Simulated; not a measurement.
# Ni (sc type): how the settings move a single-point run

Question: which choices in the input matter for Ni (sc type)?

Computed with an electronic-structure code (reference: DFT, PBE, PAW with the program's default frozen-core files, scalar-relativistic, unless a step's input says otherwise).

2 further runs of the same task are left out: 2 that didn't finish.

## 1. The structure to begin with

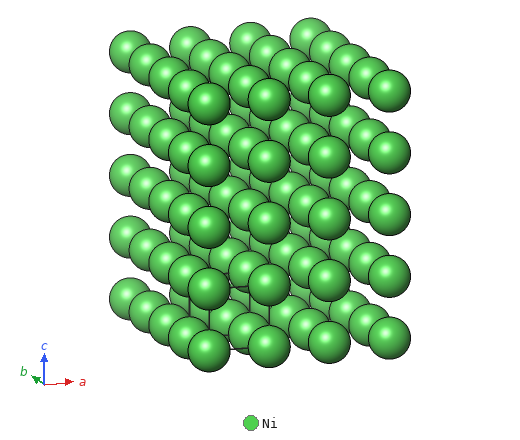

The starting structure, seen slightly off an axis (nickel green). 3×4×4 cells are drawn. Atoms on the faces are drawn again on the opposite ones.

As a file:

```cif
data_structure
_symmetry_space_group_name_H-M 'P 1'
_symmetry_Int_Tables_number 1
_cell_length_a 2.1188
_cell_length_b 2.1188
_cell_length_c 2.1188
_cell_angle_alpha 90.000
_cell_angle_beta 90.000
_cell_angle_gamma 90.000
_cell_volume 9.51
loop_
_atom_site_label
_atom_site_type_symbol
_atom_site_fract_x
_atom_site_fract_y
_atom_site_fract_z
_atom_site_occupancy
Ni1 Ni 0.00000 0.00000 0.00000 1
```

## 2. Reference

input.yaml

```yaml
crystal:
  lattice:
    - [2.1187657556, 0.0, 0.0]
    - [0.0, 2.1187657556, 0.0]
    - [0.0, 0.0, 2.1187657556]
  atoms:
    - { symbol: Ni, position: [0.0, 0.0, 0.0], spin: 1.0 }
magnetization:
  spin_polarized: true
kpoints:
  mp_grid: { grid: [18, 18, 18] }
scf:
  occupations: { method: fermi_dirac, width: 0.1 }
hamiltonian:
  xc: pbe
  pseudopotentials: { kind: paw }
output:
  forces: true
  stress: true
  eigenvalues: true
  populations: true
```

Command:

```console
dft run input.yaml --threads 1 --pin off --max-ram 3072MiB --backend cpu --events-out ev --progress --plain --runs-dir out
```

From the output:

```text
[...]
Basis set: ecut = 420 eV, 179 PW (Γ), exchange–correlation on 30×30×30 points (8 copies of the dense FFT grid, shifted against one another)
[...]
Magnetic group: BNS 221.92 (UNI 1594), of the structure as read, at distance tolerance 2.1e-5 Å
k-points: 220 of 5832
[...]
SCF iter   1: F=—  HF=-5836.705495 eV  |F-HF|=—  |Δ(HF+E_count)|=         —  Δρ=8.35e-2 (↑8.35e-2 ↓3.55e-2)  dr2=6.64e-1  dr2_m=8.26e-2  M=0.719 μB ∫|m|=0.729 μB  β_m=0.30  ethr=3.10e-3  ⟨swp⟩=5.2  Hψ=32818  notcnv=0
[...]
preconditioner: auto → none  [metal: Δε(μ)=0.011 eV  Ē_g=18.058 eV  σ=0.100 eV  W_gap=0.03  n_scr=6 (ndim 8)  ℏωp=38.1 eV  f_vac=0.000  D(μ)=1.66/eV (n_scr^D=26)  sad-step TF]
SCF iter   2: F=—  HF=-5836.854931 eV  |F-HF|=—  |Δ(HF+E_count)|=   1.49e-1  Δρ=5.17e-2 (↑2.78e-2 ↓5.17e-2)  dr2=3.85e-2  dr2_m=1.21e-1  M=0.614 μB ∫|m|=0.624 μB  β_m=0.31  ethr=3.10e-3  ⟨swp⟩=2.0  Hψ=11543  notcnv=0  defer=110
[...]
SCF iter   8: F=—  HF=-5838.448171 eV  |F-HF|=—  |Δ(HF+E_count)|=   6.46e-9  Δρ=2.99e-6 (↑2.99e-6 ↓4.04e-7)  dr2=2.62e-10  dr2_m=2.47e-10  M=-0.034 μB ∫|m|=0.035 μB  ethr=3.02e-12  ⟨swp⟩=1.5  Hψ=19824  notcnv=0
SCF iter   9: F=-5838.448171 eV  HF=-5838.448171 eV  |F-HF|=1.00e-11  |Δ(HF+E_count)|=   1.15e-8  Δρ=4.68e-7 (↑3.14e-7 ↓4.68e-7)  dr2=1.91e-11  dr2_m=7.37e-12  M=-0.039 μB ∫|m|=0.040 μB  ethr=8.72e-12  ⟨swp⟩=1.3  Hψ=17756  notcnv=0
[...]
SCF converged after 27 iterations
Magnetization: 0.0383 μB (9.0192 up, 8.9808 down)
[...]
Free energy (F): -5838.448171 eV
[...]
E sigma→0 (E₀):  -5838.420263 eV
[...]
Fermi energy:    21.510654 eV
[...]
  P = ⅓ Tr σ = 79.5754 GPa (795.754 kbar)
[...]
```

It took 27 s on 1 thread of Intel Xeon Platinum 8488C (Sapphire Rapids), shared host; peak memory 0.53 GiB.

## 3. Changed: eigensolver.kind davidson, lower_state_search light, basis.precision f64

input.yaml: that of step 2 with these lines changed.

```diff
@@ -13,2 +13,4 @@
   occupations: { method: fermi_dirac, width: 0.1 }
+  eigensolver: { kind: davidson }
+  lower_state_search: light
 hamiltonian:
@@ -21 +23,7 @@
   populations: true
+  write_density: true
+  write_potential: true
+  elf: true
+  volumetric_format: npy
+basis:
+  precision: f64
```

Command:

```console
dft run input.yaml --threads 1 --pin off --max-ram 3072MiB --backend cpu --events-out ev --progress --plain --runs-dir out
```

Log:

```text
Engine: dft
Pseudopotentials: kind: paw
Pseudopotential: Ni, paw, valence charge 18, recommended cutoff 420 eV (normal)
Functional definition: PBE
  parameter kappa = 0.804
  parameter beta = 0.06672455060314922
  exchange = pbe_x(kappa = kappa, mu = beta*pi^2/3)
  correlation = pbe_c(beta = beta)
Crystal: 1 atoms, lattice volume = 9.511 Å³
Basis set: ecut = 420 eV, 179 PW (Γ), exchange–correlation on 30×30×30 points (8 copies of the dense FFT grid, shifted against one another)
Bands: 14, of which v1, the nominal top of the filled ones, is band 9 counted from 1 (8 counted from 0)
Symmetry: 48 space group operations
Space group: Pm-3m (ITA 221), of the structure as read, at distance tolerance 2.1e-5 Å
Magnetic group: BNS 221.92 (UNI 1594), of the structure as read, at distance tolerance 2.1e-5 Å
k-points: 220 of 5832
Non-local potential: Ni, projectors of the file, l = 0: 3, l = 1: 2, l = 2: 3, l = 3: 1
PAW form: soft (Blöchl's): semilocal exchange-correlation on the pseudo side does not see the compensation charge
PAW one-centre angular grid: Ni, 590 points (default); XC on 64 Gauss nodes
Initial density: superposition of atomic densities (chi_scale 0.1, normalization cell)
Starting moments: Σ|m| = 1 μB on 1 of 1 site
Initial wavefunctions: pseudopotential atomic-orbital guess
Functional: x = pbe(κ = 0.804, μ = 0.2195149727645171), c = pbe(β = 0.06672455060314922)
iter 1 solved again at ethr=3.85e-3 eV; its pass at ethr=1.00e-1 eV (dr2=6.93e-1 eV) is discarded
SCF iter   1: F=—  HF=-5836.701097 eV  |F-HF|=—  |Δ(HF+E_count)|=         —  Δρ=8.29e-2 (↑8.29e-2 ↓3.51e-2)  dr2=6.51e-1  dr2_m=8.23e-2  M=0.719 μB ∫|m|=0.730 μB  β_m=0.30  ethr=3.85e-3  ⟨swp⟩=2.3  Hψ=31523  notcnv=0
Mixer restart at iter 1: flushing history
preconditioner: auto → none  [metal: Δε(μ)=0.011 eV  Ē_g=18.061 eV  σ=0.100 eV  W_gap=0.03  n_scr=6 (ndim 8)  ℏωp=38.1 eV  f_vac=0.000  D(μ)=1.66/eV (n_scr^D=26)  sad-step TF]
iter 2 solved again at ethr=1.65e-4 eV; its pass at ethr=3.62e-3 eV (dr2=2.97e-2 eV) is discarded
SCF iter   2: F=—  HF=-5836.850712 eV  |F-HF|=—  |Δ(HF+E_count)|=   1.50e-1  Δρ=5.06e-2 (↑2.84e-2 ↓5.06e-2)  dr2=3.39e-2  dr2_m=1.21e-1  M=0.615 μB ∫|m|=0.625 μB  β_m=0.31  ethr=1.65e-4  ⟨swp⟩=2.4  Hψ=23615  notcnv=0  defer=33
SCF iter   3: F=—  HF=-5837.421608 eV  |F-HF|=—  |Δ(HF+E_count)|=   5.71e-1  Δρ=5.01e-2 (↑2.69e-2 ↓5.01e-2)  dr2=3.46e-2  dr2_m=1.22e-1  M=0.551 μB ∫|m|=0.562 μB  β_m=0.23  ethr=1.65e-4  ⟨swp⟩=3.0  Hψ=14558  notcnv=0  defer=6
SCF iter   4: F=—  HF=-5837.806054 eV  |F-HF|=—  |Δ(HF+E_count)|=   3.84e-1  Δρ=4.19e-2 (↑2.55e-2 ↓4.19e-2)  dr2=1.81e-2  dr2_m=9.51e-2  M=0.494 μB ∫|m|=0.505 μB  β_m=0.32  ethr=1.65e-4  ⟨swp⟩=3.0  Hψ=14159  notcnv=0  defer=2
SCF iter   5: F=—  HF=-5838.154844 eV  |F-HF|=—  |Δ(HF+E_count)|=   3.49e-1  Δρ=2.55e-2 (↑2.55e-2 ↓1.31e-2)  dr2=1.52e-2  dr2_m=2.93e-2  M=0.396 μB ∫|m|=0.405 μB  β_m=0.76  ethr=1.00e-4  ⟨swp⟩=3.1  Hψ=14878  notcnv=0  defer=2
SCF iter   6: F=—  HF=-5838.463420 eV  |F-HF|=—  |Δ(HF+E_count)|=   3.09e-1  Δρ=2.22e-2 (↑2.22e-2 ↓1.45e-2)  dr2=6.90e-2  dr2_m=1.37e-3  M=0.161 μB ∫|m|=0.169 μB  β_m=0.96  ethr=8.46e-5  ⟨swp⟩=3.5  Hψ=17148  notcnv=0
SCF iter   7: F=—  HF=-5838.445412 eV  |F-HF|=—  |Δ(HF+E_count)|=   1.80e-2  Δρ=1.80e-2 (↑1.79e-2 ↓1.80e-2)  dr2=7.00e-2  dr2_m=2.89e-5  M=-0.000 μB ∫|m|=0.003 μB  β_m=0.98  ethr=8.46e-5  ⟨swp⟩=2.3  Hψ=11214  notcnv=0
SCF iter   8: F=—  HF=-5838.446436 eV  |F-HF|=—  |Δ(HF+E_count)|=   1.02e-3  Δρ=1.01e-2 (↑1.79e-3 ↓1.01e-2)  dr2=5.61e-3  dr2_m=2.33e-3  M=-0.179 μB ∫|m|=0.186 μB  β_m=0.99  ethr=8.46e-5  ⟨swp⟩=2.5  Hψ=13318  notcnv=0
SCF iter   9: F=—  HF=-5838.448185 eV  |F-HF|=—  |Δ(HF+E_count)|=   1.75e-3  Δρ=1.09e-3 (↑9.28e-4 ↓1.09e-3)  dr2=1.99e-4  dr2_m=1.70e-6  M=-0.086 μB ∫|m|=0.089 μB  β_m=0.99  ethr=3.11e-5  ⟨swp⟩=2.5  Hψ=12257  notcnv=0
SCF iter  10: F=—  HF=-5838.448154 eV  |F-HF|=—  |Δ(HF+E_count)|=   3.10e-5  Δρ=3.36e-4 (↑6.85e-5 ↓3.36e-4)  dr2=6.44e-6  dr2_m=2.48e-6  M=-0.086 μB ∫|m|=0.089 μB  β_m=0.95  ethr=1.11e-6  ⟨swp⟩=2.8  Hψ=10857  notcnv=0
SCF iter  11: F=—  HF=-5838.448168 eV  |F-HF|=—  |Δ(HF+E_count)|=   1.37e-5  Δρ=2.98e-4 (↑2.89e-4 ↓2.98e-4)  dr2=6.93e-9  dr2_m=7.51e-6  M=-0.082 μB ∫|m|=0.085 μB  β_m=0.97  ethr=3.58e-8  ⟨swp⟩=3.6  Hψ=12772  notcnv=0
SCF iter  12: F=—  HF=-5838.448169 eV  |F-HF|=—  |Δ(HF+E_count)|=   1.08e-6  Δρ=2.47e-4 (↑2.47e-4 ↓1.73e-4)  dr2=3.25e-7  dr2_m=3.83e-6  M=-0.075 μB ∫|m|=0.078 μB  β_m=0.99  ethr=3.85e-11  ⟨swp⟩=5.0  Hψ=20778  notcnv=0
SCF iter  13: F=—  HF=-5838.448171 eV  |F-HF|=—  |Δ(HF+E_count)|=   1.80e-6  Δρ=1.35e-4 (↑3.80e-5 ↓1.35e-4)  dr2=1.38e-6  dr2_m=2.39e-7  M=-0.061 μB ∫|m|=0.064 μB  β_m=0.85  ethr=3.85e-11  ⟨swp⟩=5.1  Hψ=21248  notcnv=0
SCF iter  14: F=—  HF=-5838.448171 eV  |F-HF|=—  |Δ(HF+E_count)|=   3.17e-7  Δρ=1.11e-4 (↑1.11e-4 ↓7.45e-5)  dr2=7.95e-8  dr2_m=7.46e-7  M=-0.061 μB ∫|m|=0.063 μB  β_m=0.76  ethr=3.85e-11  ⟨swp⟩=4.3  Hψ=17950  notcnv=0
SCF iter  15: F=—  HF=-5838.448171 eV  |F-HF|=—  |Δ(HF+E_count)|=   3.78e-7  Δρ=5.66e-5 (↑5.66e-5 ↓4.28e-5)  dr2=1.32e-8  dr2_m=2.14e-7  M=-0.053 μB ∫|m|=0.055 μB  β_m=0.88  ethr=3.85e-11  ⟨swp⟩=5.0  Hψ=20682  notcnv=0
SCF iter  16: F=—  HF=-5838.448171 eV  |F-HF|=—  |Δ(HF+E_count)|=   1.39e-7  Δρ=3.33e-5 (↑3.33e-5 ↓2.52e-5)  dr2=4.54e-9  dr2_m=7.43e-8  M=-0.048 μB ∫|m|=0.050 μB  β_m=0.94  ethr=3.85e-11  ⟨swp⟩=5.0  Hψ=20181  notcnv=0
SCF iter  17: F=—  HF=-5838.448171 eV  |F-HF|=—  |Δ(HF+E_count)|=   7.56e-8  Δρ=1.30e-5 (↑1.30e-5 ↓1.28e-5)  dr2=2.08e-11  dr2_m=1.45e-8  M=-0.044 μB ∫|m|=0.045 μB  β_m=0.97  ethr=2.52e-11  ⟨swp⟩=5.0  Hψ=20460  notcnv=0
SCF iter  18: F=—  HF=-5838.448171 eV  |F-HF|=—  |Δ(HF+E_count)|=   1.82e-8  Δρ=6.47e-6 (↑4.71e-6 ↓6.47e-6)  dr2=1.87e-10  dr2_m=2.71e-9  M=-0.041 μB ∫|m|=0.042 μB  β_m=0.98  ethr=1.00e-12 (applied; sched 1.00e-12)  ⟨swp⟩=5.2  Hψ=21659  notcnv=0
SCF iter  19: F=—  HF=-5838.448171 eV  |F-HF|=—  |Δ(HF+E_count)|=   4.35e-9  Δρ=3.48e-6 (↑9.55e-7 ↓3.48e-6)  dr2=3.77e-10  dr2_m=4.06e-10  M=-0.039 μB ∫|m|=0.041 μB  β_m=0.99  ethr=1.00e-12  ⟨swp⟩=5.0  Hψ=20847  notcnv=0
SCF iter  20: F=—  HF=-5838.448171 eV  |F-HF|=—  |Δ(HF+E_count)|=  7.58e-10  Δρ=5.55e-7 (↑2.74e-7 ↓5.55e-7)  dr2=3.51e-11  dr2_m=1.97e-12  M=-0.039 μB ∫|m|=0.040 μB  β_m=1.00  ethr=1.00e-12  ⟨swp⟩=5.0  Hψ=20282  notcnv=0
SCF iter  21: F=-5838.448171 eV  HF=-5838.448171 eV  |F-HF|=1.82e-12  |Δ(HF+E_count)|=  2.00e-11  Δρ=1.29e-7 (↑3.26e-8 ↓1.29e-7)  dr2=8.15e-13  dr2_m=3.33e-13  M=-0.038 μB ∫|m|=0.040 μB  ethr=1.00e-12  ⟨swp⟩=4.0  Hψ=14175  notcnv=0
SCF 1 converged in 21 iterations: F = -5838.448171 eV  dr2 = 8.15e-13
  Residual-converged pass: ⟨swp⟩=4.0  Hψ=16576  notcnv=0  max |occ|·‖R‖ = 1.0e-8 eV (tolerance 1.0e-8 eV)  dr2=7.99e-13  dr2_m=3.15e-13  dr2_onsite=7.36e-13  max |Δocc| = 2.4e-9
Initial density: read from a saved state, or passed on in memory by an earlier SCF of this step, an earlier step, the calling program or the single point that the run made first
Starting moments: Σ|m| = 1 μB on 1 of 1 site; this step starts from the density that it was given
Initial wavefunctions: those read from a saved state, or passed on in memory by an earlier step or the calling program
iter 1 solved again at ethr=1.00e-12 eV; its pass at ethr=5.56e-6 eV (dr2=7.99e-13 eV) is discarded
SCF iter   1: F=—  HF=-5838.448171 eV  |F-HF|=—  |Δ(HF+E_count)|=         —  Δρ=1.25e-7 (↑3.55e-8 ↓1.25e-7)  dr2=7.99e-13  dr2_m=3.15e-13  M=-0.038 μB ∫|m|=0.040 μB  ethr=1.00e-12  ⟨swp⟩=5.1  Hψ=24878  notcnv=0
preconditioner: auto → none  [metal: Δε(μ)=0.001 eV  Ē_g=19.014 eV  σ=0.100 eV  W_gap=0.00  n_scr=6 (ndim 8)  ℏωp=38.1 eV  f_vac=0.000  D(μ)=1.72/eV (n_scr^D=26)]
iter 2 solved again at ethr=2.24e-9 eV; its pass at ethr=5.56e-6 eV (dr2=4.03e-7 eV) is discarded
SCF iter   2: F=—  HF=-5838.448170 eV  |F-HF|=—  |Δ(HF+E_count)|=   1.65e-6  Δρ=1.40e-4 (↑1.40e-4 ↓8.57e-5)  dr2=4.32e-7  dr2_m=9.90e-7  M=0.019 μB ∫|m|=0.020 μB  ethr=2.24e-9  ⟨swp⟩=5.0  Hψ=29358  notcnv=0
SCF iter   3: F=—  HF=-5838.448171 eV  |F-HF|=—  |Δ(HF+E_count)|=   1.46e-6  Δρ=5.17e-5 (↑5.17e-5 ↓3.01e-5)  dr2=3.04e-7  dr2_m=2.20e-8  M=0.010 μB ∫|m|=0.010 μB  ethr=3.70e-8  ⟨swp⟩=2.0  Hψ=10267  notcnv=0
SCF iter   4: F=—  HF=-5838.448171 eV  |F-HF|=—  |Δ(HF+E_count)|=   4.27e-8  Δρ=6.02e-6 (↑6.02e-6 ↓2.64e-6)  dr2=8.65e-10  dr2_m=1.53e-9  M=0.011 μB ∫|m|=0.011 μB  ethr=2.48e-9  ⟨swp⟩=2.0  Hψ=10266  notcnv=0
SCF iter   5: F=—  HF=-5838.448171 eV  |F-HF|=—  |Δ(HF+E_count)|=   2.20e-8  Δρ=3.88e-6 (↑1.84e-6 ↓3.88e-6)  dr2=1.69e-10  dr2_m=7.07e-10  M=0.013 μB ∫|m|=0.014 μB  ethr=2.56e-11  ⟨swp⟩=4.2  Hψ=17105  notcnv=0
SCF iter   6: F=—  HF=-5838.448171 eV  |F-HF|=—  |Δ(HF+E_count)|=   1.94e-7  Δρ=4.56e-6 (↑1.57e-6 ↓4.56e-6)  dr2=3.33e-10  dr2_m=5.28e-10  M=0.032 μB ∫|m|=0.034 μB  ethr=9.12e-12  ⟨swp⟩=5.0  Hψ=20722  notcnv=0
SCF iter   7: F=—  HF=-5838.448171 eV  |F-HF|=—  |Δ(HF+E_count)|=   2.07e-8  Δρ=1.47e-6 (↑3.80e-7 ↓1.47e-6)  dr2=7.78e-11  dr2_m=6.73e-11  M=0.040 μB ∫|m|=0.042 μB  ethr=8.04e-12  ⟨swp⟩=3.9  Hψ=14821  notcnv=0
SCF iter   8: F=—  HF=-5838.448171 eV  |F-HF|=—  |Δ(HF+E_count)|=   2.25e-9  Δρ=7.11e-7 (↑4.60e-7 ↓7.11e-7)  dr2=4.26e-12  dr2_m=2.65e-11  M=0.039 μB ∫|m|=0.041 μB  ethr=1.50e-12  ⟨swp⟩=4.0  Hψ=16713  notcnv=0
SCF iter   9: F=-5838.448171 eV  HF=-5838.448171 eV  |F-HF|=9.09e-13  |Δ(HF+E_count)|=  3.73e-10  Δρ=2.60e-7 (↑1.19e-7 ↓2.60e-7)  dr2=1.71e-12  dr2_m=2.93e-12  M=0.039 μB ∫|m|=0.040 μB  ethr=1.00e-12  ⟨swp⟩=3.9  Hψ=15213  notcnv=0
an SCF along what the orbitals of the run's state read of its open shells (or to have them read: on a GPU, or by another smearing), with the run's symmetry operations kept, reached no lower state that the run goes on to. This is no proof of a minimum
the search or the solves at the SCF's close seem to have found levels that the self-consistency loop had missed (the run counts 1). By its estimate they hold under 1e-12 electrons; where the run keeps them, the occupations were computed again with them
SCF converged after 21 iterations
Magnetization: -0.0384 μB (8.9808 up, 9.0192 down)
Absolute magnetization: 0.0399 μB (∫|ρ↑−ρ↓|, with the PAW one-centre terms)
Spin contamination: 0.0001 ħ² per cell (⟨S²⟩ above its minimum at these occupations)
Per-site moments (μB) at R_I (Å): [(-0.038703258547032174, 0.873990874185)]
Free energy (F): -5838.448171 eV
Harris-Foulkes:  -5838.448171 eV  (|F-HF|=1.82e-12)
Internal energy: -5838.392355 eV  (E = F + TS)
E sigma→0 (E₀):  -5838.420263 eV
Entropy (-TS):   -0.055816 eV (-55.816 meV/atom)
Fermi energy:    21.510658 eV
--- Per-component energies (eV) ---
  E_band       = -230.676853
  E_kinetic    = 288.642843
  E_local      = -3330.323621  (includes V_loc(G=0)·N_el)
  E_nonlocal   = 639.395748
  E_hartree    = 1406.199139
  E_xc         = -86.437884
  E_vxc        = -111.582344  (∫ρ·V_xc dr)
  E_paw        = -1632.029345  (= ΣΔE_a)
  E_vpaw       = -529.208301  (= ΣTr[D̂ρ^β])
  E_aug_tail   = 0.000478  (compensation charges beyond the density's cutoff)
  E_ewald      = -3123.839712
  E_smearing   = -0.055816  (= −TS)
  E_closure    = -0.000000  (closes the sum)
  Σ components = -5838.448171   (vs F -5838.448171, Δ=0.00e0)
--- Forces (eV/Å), atoms counted from 1 ---
  atom   1  Ni    -0.00000000     0.00000000    -0.00000000
  max |Σ_I F_I| component: 9.86e-32 eV/Å
--- Stress (GPa, compression-positive) ---
       79.575390      -0.000000       0.000000
       -0.000000      79.575390       0.000000
        0.000000       0.000000      79.575390
  P = ⅓ Tr σ = 79.5754 GPa (795.754 kbar)
--- Band table (eV; the first three rows and the last of 440) ---
  k-point 0 ↑: bands = ["-82.0058", "-42.0803", "-42.0803", "-42.0803", "11.5308", "16.6389", "16.6389", "21.6515", "21.6515", "21.6515", "44.5296", "44.5296", "44.5296", "48.8128"]
  k-point 1 ↑: bands = ["-82.0034", "-42.0992", "-42.0787", "-42.0787", "11.6438", "16.6581", "16.7017", "21.5966", "21.5966", "21.6559", "43.0455", "44.6871", "44.6871", "48.8057"]
  k-point 2 ↑: bands = ["-81.9962", "-42.1536", "-42.0741", "-42.0741", "11.9770", "16.7137", "16.8859", "21.4408", "21.4408", "21.6684", "40.4373", "45.1491", "45.1491", "48.7845"]
  k-point 219 ↓: bands = ["-81.8159", "-42.5876", "-42.5876", "-42.5876", "17.0013", "17.0013", "17.0013", "22.7762", "22.7762", "35.8976", "36.3545", "36.3545", "36.3545", "41.5285"]
--- Löwdin populations: 1 site ---
  site symbol       q [e]    m [muB]
     0     Ni     17.8020    -0.0389
  spilling = 0.010998 (of n_electrons = 18.000000)
```

Wall time 32 s (1 thread of Intel Xeon Platinum 8488C (Sapphire Rapids), shared host); peak memory 0.49 GiB.

The changed input (solver, search for lower states and arithmetic precision) leaves the energy the same to the digits printed.

## 4. Comparison

| run | ending | energy change | pressure (GPa) | gap (eV) | force (eV/Å) | cycles | time |
| --- | --- | --- | --- | --- | --- | --- | --- |
| reference | converged | 0 | 79.6 | 0.00 | 0.00 | 27 | 27 s |
| 1: eigensolver.kind davidson, lower_state_search light, basis.precision f64 | converged | 0.0 meV/atom | 79.6 | 0.00 | 0.00 | 21 | 32 s |

Times don't compare one to one where runs were asked for different outputs or read a saved state (see the inputs); cycles may leave out searches for a lower state.

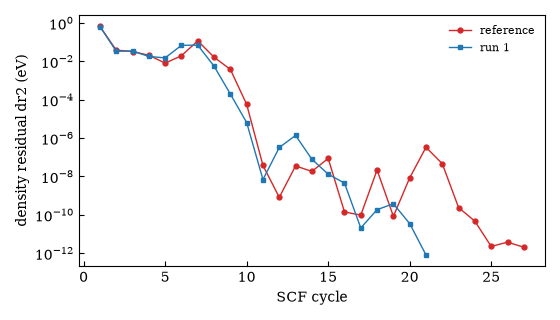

Residual by cycle in the longest SCF loop of each run; runs are numbered as in the table.

The changed input (solver, search for lower states and arithmetic precision) leaves the energy the same to the digits printed. The structure is not at rest: the sound run finds 80 GPa, so these are no properties of the relaxed crystal. 
